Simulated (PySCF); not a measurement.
**One shape, several levels: CH3NO (formaldoxime)**

We compute a comparison of 6 runs (HF/STO-3G, B3LYP/6-31G*, BLYP/def2-TZVP, M06-L/def2-TZVP, revPBE/def2-TZVP, wB97M-V/def2-TZVP) of CH3NO (formaldoxime). Input form: a Python script.

Program for the calculation: PySCF 2.14.0.

3 further runs of the same task are left out: 3 set aside as unsound or not needed. Runs told in other sessions of the task aren't counted.

**1. Starting point**

The species is CH3NO (6 atoms), meant as a singlet with charge 0. SMILES: `C=NO`. The shape is that of a GFN2-xTB optimisation. This is one conformer, not always the lowest.

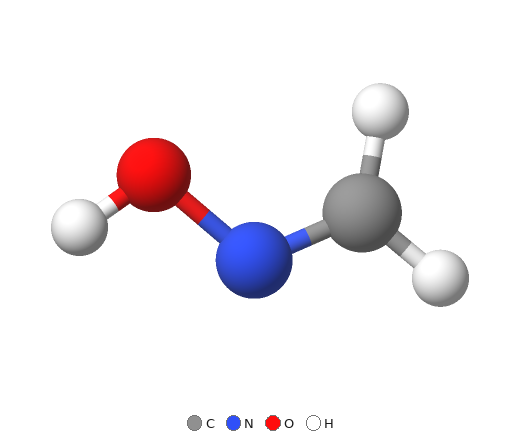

The structure, seen from a chosen angle (carbon grey, nitrogen blue, oxygen red, hydrogen white).

**2. The energy at HF/STO-3G (run 1)**

run.py reads:

```python
from pyscf import gto

mol = gto.M(
    atom=[
    ('C', (-0.646970, 0.287100, -0.538110)),
    ('N', (-0.049470, -0.553420, 0.178870)),
    ('O', (1.120090, -0.115520, 0.784220)),
    ('H', (-1.555160, -0.043500, -1.010430)),
    ('H', (-0.304790, 1.305140, -0.702260)),
    ('H', (1.436290, -0.879800, 1.287700)),
],
    basis='sto-3g',
    verbose=3,
    spin=0,
    max_memory=1860,
)

mf = mol.RHF()
mf.conv_tol = 1e-10
mf.kernel()
if not mf.converged:
    mf = mf.newton().run(mf.mo_coeff, mf.mo_occ)

energy = mf.e_tot
print('E(%s) = %.9f' % ('HF', energy))
```

Run with:

```sh
$ OMP_NUM_THREADS=1 python run.py
```

What it wrote:

```text
converged SCF energy = -166.64818462883
E(HF) = -166.648184629
```

Run time: 0.74 s. Hardware: 1 thread of Arm Neoverse V1, shared host; peak memory 0.12 GiB.

**3. A single-point energy at B3LYP/6-31G(d) (spherical functions) (run 2)**

calc.py reads:

```python
# formaldoxime
from pyscf import gto, dft

mol = gto.M(
    atom='''
C       -0.646970       0.287100      -0.538110
N       -0.049470      -0.553420       0.178870
O        1.120090      -0.115520       0.784220
H       -1.555160      -0.043500      -1.010430
H       -0.304790       1.305140      -0.702260
H        1.436290      -0.879800       1.287700
''',
    verbose=3,
    max_memory=1860,
    basis='6-31g*',
    spin=0,
)

myscf = dft.RKS(mol)
myscf.xc = 'b3lyp'
myscf.grids.level = 5
myscf.conv_tol = 1e-10
myscf.kernel()
if not myscf.converged:
    myscf = myscf.newton().run(myscf.mo_coeff, myscf.mo_occ)

e_final = myscf.e_tot
print('E = %.10f Eh' % e_final)
```

Run with:

```sh
$ OMP_NUM_THREADS=1 python calc.py
```

What it wrote:

```text
converged SCF energy = -169.802486070973
E = -169.8024860710 Eh
```

It took 6.3 s on 1 thread of Arm Neoverse V1, shared host; peak memory 0.27 GiB.

**4. A single-point energy at BLYP/def2-TZVP (run 3)**

job.py reads:

```python
from pyscf import gto, dft

mol = gto.Mole()
mol.atom = [
    ('C', (-0.646970, 0.287100, -0.538110)),
    ('N', (-0.049470, -0.553420, 0.178870)),
    ('O', (1.120090, -0.115520, 0.784220)),
    ('H', (-1.555160, -0.043500, -1.010430)),
    ('H', (-0.304790, 1.305140, -0.702260)),
    ('H', (1.436290, -0.879800, 1.287700)),
]
mol.max_memory = 1860
mol.charge = 0
mol.basis = 'def2-tzvp'
mol.spin = 0
mol.verbose = 3
mol.build()

mf = dft.RKS(mol, xc='blyp')
mf.conv_tol = 1e-10
mf.grids.level = 5
mf.kernel()
if not mf.converged:
    mf = mf.newton().run(mf.mo_coeff, mf.mo_occ)

etot = mf.e_tot
print('E(%s) = %.9f' % ('BLYP', etot))
```

Run with:

```sh
$ OMP_NUM_THREADS=1 python job.py
```

What it wrote:

```text
converged SCF energy = -169.849048067902
E(BLYP) = -169.849048068
```

Wall time 16 s (1 thread of Arm Neoverse V1, shared host); peak memory 0.57 GiB.

Runs 4 to 5 aren't shown in full; the table further down has their settings and results.

**5. A single-point energy at wB97M-V/def2-TZVP (run 6)**

run.py: that of step 2 with these lines changed.

```diff
@@ -1,2 +1,2 @@
-from pyscf import gto
+from pyscf import gto, dft
 
@@ -11,5 +11,4 @@
 ],
-    basis='sto-3g',
-    verbose=3,
-    spin=0,
+    basis='def2-tzvp',
+    verbose=4,
     max_memory=1860,
@@ -17,3 +16,6 @@
 
-mf = mol.RHF()
+mf = dft.RKS(mol)
+mf.xc = 'wb97m-v'
+mf.nlcgrids.level = 1
+mf.grids.level = 5
 mf.conv_tol = 1e-10
@@ -23,3 +25,3 @@
 
-energy = mf.e_tot
-print('E(%s) = %.9f' % ('HF', energy))
+e_tot = mf.e_tot
+print('E = %.10f Eh' % e_tot)
```

Run with:

```sh
$ OMP_NUM_THREADS=1 python run.py
```

What it wrote:

```text
PySCF version 2.14.0

[... 86 lines left out ...]
converged SCF energy = -169.822298370162
E = -169.8222983702 Eh
```

Wall time 75 s (1 thread of Arm Neoverse V1, shared host); peak memory 0.63 GiB.

**6. Overview of the runs**

```
run                               level  integration grid  nlc grid  energy (Eh)  dipole moment (D)  HOMO energy (eV)  LUMO energy (eV)  wall time
  1                           HF/STO-3G                 –         –  -166.648185               0.10             -9.07              8.22     0.74 s
  2  B3LYP/6-31G* (spherical functions)                 5         –  -169.802486               0.07             -7.25              0.14      6.3 s
  3                      BLYP/def2-TZVP                 5         –  -169.849048               0.06             -6.27             -1.18       16 s
  4                     M06-L/def2-TZVP                 5         –  -169.854333               0.05             -6.53             -0.93       39 s
  5                    revPBE/def2-TZVP                 5         –  -169.840313               0.05             -6.28             -1.16       17 s
  6                   wB97M-V/def2-TZVP                 5         1  -169.822298               0.23            -10.23              2.08       75 s
```

**7. Results**

```
            quantity          value
 run 6: total energy  -169.82230 Eh
run 6: dipole moment         0.23 D
  run 6: HOMO energy      -10.23 eV
  run 6: LUMO energy        2.08 eV
run 6: HOMO–LUMO gap       12.31 eV
```

**Reading.** The dipole moment (its size) runs from 0.05 D (M06-L/def2-TZVP) to 0.23 D (wB97M-V/def2-TZVP). The HOMO–LUMO gap runs from 5.09 eV (BLYP/def2-TZVP) to 17.29 eV (HF/STO-3G). The two ends differ in method and basis. Totals of different functionals can't be ranked against each other. In run 1 the basis is minimal, so the values are rough. All runs together took 2.6 min, the longest 75 s.
